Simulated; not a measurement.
## TiHBr3O: single-point calculation

- system: TiHBr3O, SMILES [OH][Ti]([Br])([Br])[Br]
- method: RKS B3LYP-D3/aug-cc-pVDZ

The geometry comes from this level: PBE0-D4/def2-TZVP.

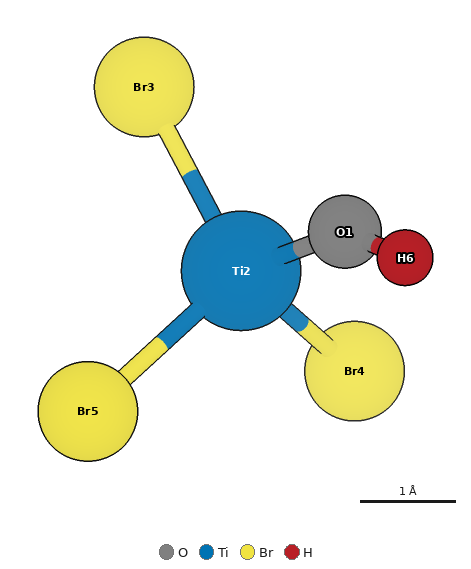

Fig. 1: The input geometry (ball-and-stick view, seen at a tilt; atoms are numbered from 1 in the order of the input). Sticks mark near contacts. Bond lengths as drawn: Br–Ti 2.33 Å, H–O 0.96 Å and O–Ti 1.74 Å.

Input
```yaml
crystal:
  periodic: [false, false, false]
  atoms:
    - {symbol: O, position_ang: [-0.645070, 0.430747, 1.163552]}
    - {symbol: Ti, position_ang: [0.229785, -0.170180, -0.216211]}
    - {symbol: Br, position_ang: [1.987518, -1.529167, 0.499374]}
    - {symbol: Br, position_ang: [-1.226345, -1.387477, -1.572847]}
    - {symbol: Br, position_ang: [1.056757, 1.634761, -1.441283]}
    - {symbol: H, position_ang: [-1.360547, 0.957315, 1.521214]}
basis:
  gaussian: {orbitals: aug-cc-pVDZ}
hamiltonian: {xc: {name: B3LYP-D3}}
```

Machine: 4 threads of Arm Neoverse V2, 23 GiB of memory available, shared host.

Launched with:
```bash
dft run in.yaml --threads 4 --pin off --events-out ev --progress --plain --max-ram 11315MiB
```

Output
```
Error: YAML parse error: error: line 12 column 19: hamiltonian.xc: no functional is named "B3LYP-D3"; the names, which are not case-sensitive, are SVWN5, SPW92, PBE, PBE0, PBEsol, revPBE, revPBE0, RPBE, rPW86-PBE, HSE06, wPBEh, LC-wPBE, HISS, HF, BLYP, B3LYP, B3LYP5, BHLYP, CAM-B3LYP, r2SCAN, r2SCANh, r2SCAN0, r2SCAN50, B97, wB97, wB97X, wB97X-V, B97M-V, wB97M-V, B2PLYP, B2GP-PLYP, PBE0-DH, PBE-QIDH
  --> <input>:12:19
   |
10 | basis:
11 |   gaussian: {orbitals: aug-cc-pVDZ}
12 | hamiltonian: {xc: {name: B3LYP-D3}}
   |                   ^ hamiltonian.xc: no functional is named "B3LYP-D3"; the names, which are not case-sensitive, are SVWN5, SPW92, PBE, PBE0, PBEsol, revPBE, revPBE0, RPBE, rPW86-PBE, HSE06, wPBEh, LC-wPBE, HISS, HF, BLYP, B3LYP, B3LYP5, BHLYP, CAM-B3LYP, r2SCAN, r2SCANh, r2SCAN0, r2SCAN50, B97, wB97, wB97X, wB97X-V, B97M-V, wB97M-V, B2PLYP, B2GP-PLYP, PBE0-DH, PBE-QIDH
```

What the run reported

- outcome: refused by the program

The input was spoiled on purpose: method. The program refused the input: “YAML parse error: error: line 12 column 19: hamiltonian.xc: no functional is named "B3LYP-D3" …”

Run time: the run behind this (6 atoms in its input) lasted 0.05 s of wall time on 4 threads of Arm Neoverse V2. The machine was shared, and the program was a development build.
